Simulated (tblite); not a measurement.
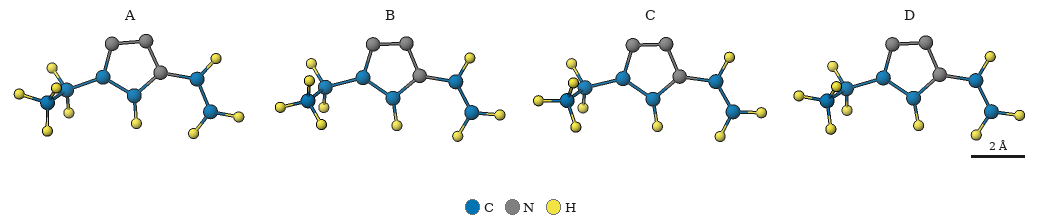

4 geometries from one relaxation of C6H9N3, in shuffled order. The picture is a ball-and-stick view, seen face on.

Method: GFN2-xTB geometry optimisation, gas phase (tblite 0.8.0). 

**Put them in the order of the run, from the start to the converged end.**

A, D, C, B. They are steps 0, 14, 32, 62, at +10.5 kcal/mol, +1.83 kcal/mol, +0.44 kcal/mol relative to the last. The largest move after the best rigid fit is that of an H atom, 0.62 Å. By element the largest moves are H 0.62 Å, C 0.13 Å, N 0.13 Å. Some distances before and after: C–H 1.136 → 1.087 Å, C–C 1.497 → 1.530 Å, N–N 1.300 → 1.272 Å, C–C 1.345 → 1.324 Å. Among the angles between lasting bonds that change: N–C–H 122.5° → 111.6°, C–C–H 116.0° → 123.1°, C–C–H 124.9° → 131.9°. Among other motions, torsion angles change about C–C by about 35°. The energy falls by 10.5 kcal/mol in 62 geometry steps. Cost: 0.32 s on 1 thread of Arm Neoverse V2, with other jobs on the host.
